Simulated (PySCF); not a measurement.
## BH: geometry relaxation

- system: BH (borane(1)), SMILES [BH]
- method: TPSSh/6-31+G*, RKS, dispersion D4, COSMO solvent methanol (PySCF 2.14.0)

The atoms were displaced at random from an optimised geometry. Figures and captions count atoms from 1; the log counts them from 0 in places.

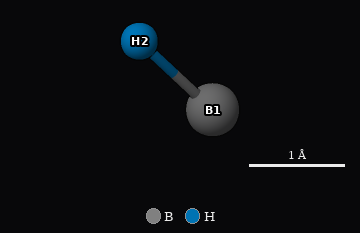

Figure 1. The input geometry (ball-and-stick view, seen at an oblique angle; atoms are numbered from 1 in the order of the input). Bond lengths as drawn: B–H 1.23 Å.

Input file (input.py)
```python
# borane(1)
from pyscf import gto, dft, solvent
from pyscf.geomopt.geometric_solver import kernel as optimise

mol = gto.Mole()
mol.atom = [
    ('B', (-0.047636, -0.005175, -0.021559)),
    ('H', (0.029173, 0.010170, 1.206982)),
]
mol.verbose = 3
mol.max_memory = 1860
mol.charge = 0
mol.spin = 0
mol.basis = '6-31+g*'
mol.build()

calc0 = dft.RKS(mol)
calc0.xc = 'tpssh'
calc0 = calc0.PCM()
calc0.with_solvent.method = 'COSMO'
calc0.with_solvent.eps = 32.613
calc0.disp = 'd4'
converged, mol_eq = optimise(calc0, maxsteps=100)
print('converged:', converged)
print(mol_eq.tostring())

calc0.reset(mol_eq)
mol = mol_eq
calc0.kernel()
etot = calc0.e_tot
print('Final energy', etot)
```

Hardware: 1 thread of Intel Xeon @ 2.50GHz (Skylake/Cascade Lake), 189 GiB of memory available, shared host.

Launched with:
```bash
OMP_NUM_THREADS=1 python input.py
```

Output
```
#|     Arguments passed to driver run_optimizer():      |#
customengine              <pyscf.geomopt.geometric_solver.PySCFEngine object>
maxiter                   100
----------------------------------------------------------
Custom engine selected.
Bonds will be generated from interatomic distances less than 1.20 times sum of covalent radii
6 internal coordinates being used (instead of 6 Cartesians)
Internal coordinate system (atoms numbered from 1):
Distance 1-2
Translation-X 1-2
Translation-Y 1-2
Translation-Z 1-2
Rotation-A 1-2
Rotation-B 1-2
Rotation-C 1-2
<class 'geometric.internal.Distance'> : 1
<class 'geometric.internal.TranslationX'> : 1
<class 'geometric.internal.TranslationY'> : 1
<class 'geometric.internal.TranslationZ'> : 1
<class 'geometric.internal.RotationA'> : 1
<class 'geometric.internal.RotationB'> : 1
<class 'geometric.internal.RotationC'> : 1
> ===== Optimization Info: ====
> Job type: Energy minimization
> Maximum number of optimization cycles: 100
> Initial / maximum trust radius (Angstrom): 0.100 / 0.300
> Convergence Criteria:
> Will converge when all 5 criteria are reached:
>  |Delta-E| < 1.00e-06
>  RMS-Grad  < 3.00e-04
>  Max-Grad  < 4.50e-04
>  RMS-Disp  < 1.20e-03
>  Max-Disp  < 1.80e-03
> === End Optimization Info ===

Geometry optimization cycle 1
Cartesian coordinates (Angstrom)
 Atom        New coordinates             dX        dY        dZ
   B  -0.047636  -0.005175  -0.021559    0.000000  0.000000  0.000000
   H   0.029173   0.010170   1.206982    0.000000 -0.000000  0.000000

WARN: Mole.unit (angstrom) is changed to Bohr

WARN: PCM is an experimental feature. It is still in testing.
Features and APIs may be changed in the future.

converged SCF energy = -25.297212603198
--------------- PCMRKS_Scanner (+PCM) gradients ---------------
         x                y                z
0 B    -0.0001420706    -0.0000272505    -0.0024224725
1 H     0.0001675627     0.0000367835     0.0024243876
----------------------------------------------
cycle 1: E = -25.2972126032  dE = -25.2972  norm(grad) = 0.00343459
Step    0 : Gradient = 2.429e-03/2.430e-03 (rms/max) Energy = -25.2972126032
Hessian Eigenvalues: 5.00000e-02 5.00000e-02 5.00000e-02 ... 5.00000e-02 5.00000e-02 2.25318e-01

Geometry optimization cycle 2
Cartesian coordinates (Angstrom)
 Atom        New coordinates             dX        dY        dZ
   B  -0.047651  -0.005200  -0.018739   -0.000015 -0.000025  0.002820
   H   0.028649   0.009993   1.204121   -0.000524 -0.000177 -0.002861

WARN: PCM is an experimental feature. It is still in testing.
Features and APIs may be changed in the future.

converged SCF energy = -25.297226890796
--------------- PCMRKS_Scanner (+PCM) gradients ---------------
         x                y                z
0 B    -0.0000034720     0.0000004117    -0.0002075692
1 H     0.0000285926     0.0000088676     0.0002089775
----------------------------------------------
cycle 2: E = -25.2972268908  dE = -1.42876e-05  norm(grad) = 0.000296083
Step    1 : Displace = 2.852e-03/2.852e-03 (rms/max) Trust = 1.000e-01 (=) Grad = 2.094e-04/2.111e-04 (rms/max) E (change) = -25.2972268908 (-1.429e-05) Quality = 1.091
Hessian Eigenvalues: 4.99268e-02 5.00000e-02 5.00000e-02 ... 5.00000e-02 5.00000e-02 2.06115e-01

Geometry optimization cycle 3
Cartesian coordinates (Angstrom)
 Atom        New coordinates             dX        dY        dZ
   B  -0.047849  -0.005262  -0.018490   -0.000198 -0.000063  0.000248
   H   0.028264   0.009840   1.203840   -0.000385 -0.000152 -0.000281

WARN: PCM is an experimental feature. It is still in testing.
Features and APIs may be changed in the future.

converged SCF energy = -25.2972270007121
--------------- PCMRKS_Scanner (+PCM) gradients ---------------
         x                y                z
0 B     0.0000098897     0.0000030694     0.0000059099
1 H     0.0000152069     0.0000061406    -0.0000045189
----------------------------------------------
cycle 3: E = -25.2972270007  dE = -1.09916e-07  norm(grad) = 2.07733e-05
```

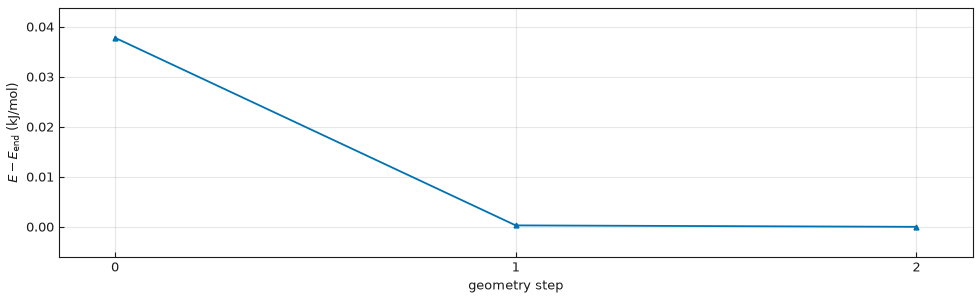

Figure 2. Progress of the relaxation, step by step (steps are counted from 0). No atom moves by more than 0.005 Å after the best rigid fit. Among the contacts that change: B1–H2 1.231 → 1.225 Å. After 2 geometry steps the energy has fallen by 0.04 kJ/mol. The largest force component goes from 0.12 to 0.00078 eV/Å. (Atoms are counted from 1 in the order of the input.)

```
Step    2 : Displace = 2.702e-04/2.702e-04 (rms/max) Trust = 1.414e-01 (+) Grad = 1.469e-05/1.701e-05 (rms/max) E (change) = -25.2972270007 (-1.099e-07) Quality = 0.955
Hessian Eigenvalues: 4.99268e-02 5.00000e-02 5.00000e-02 ... 5.00000e-02 5.00000e-02 2.06115e-01
Converged! =D

converged: True
B          -0.04784885       -0.00526234       -0.01849044
H           0.02826382        0.00984041        1.20384025

WARN: PCM is an experimental feature. It is still in testing.
Features and APIs may be changed in the future.

converged SCF energy = -25.2972270007141
Final energy -25.297227000714095
```

Trajectory as extended XYZ (Å, eV, eV/Å), 3 frames, from step=0 to step=2
```
2
Properties=species:S:1:pos:R:3:forces:R:3 step=0 energy=-688.37222
B    -0.0476   -0.0052   -0.0216    0.0073   0.0014   0.1246
H     0.0292    0.0102    1.2070   -0.0086  -0.0019  -0.1247
2
Properties=species:S:1:pos:R:3:forces:R:3 step=1 energy=-688.37261
B    -0.0477   -0.0052   -0.0187    0.0002   0.0000   0.0107
H     0.0286    0.0100    1.2041   -0.0015  -0.0005  -0.0107
2
Properties=species:S:1:pos:R:3:forces:R:3 step=2 energy=-688.37261
B    -0.0478   -0.0053   -0.0185   -0.0005  -0.0002  -0.0003
H     0.0283    0.0098    1.2038   -0.0008  -0.0003   0.0002
```

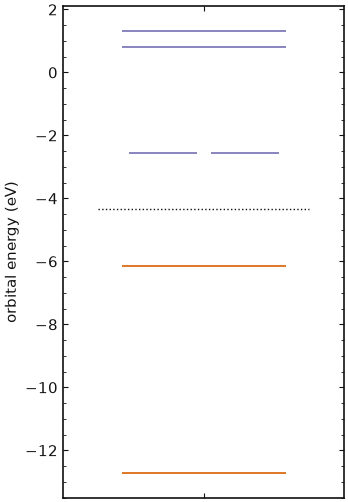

Figure 3. Orbital energies near the frontier; the dotted line parts filled from empty levels, and levels within 0.02 eV of each other stand side by side. Highest filled −6.14 eV, lowest empty −2.55 eV, 3.59 eV apart.

Summary

- outcome: converged
- total energy: −25.297227 hartree
- dispersion energy: −0.000256 hartree
- solvation energy: −0.004684 hartree
- basis functions: 20
- HOMO: −6.14 eV
- LUMO: −2.55 eV
- dipole moment: 2.06 D
- wall time: 6.6 s
- peak memory: 0.2 GiB
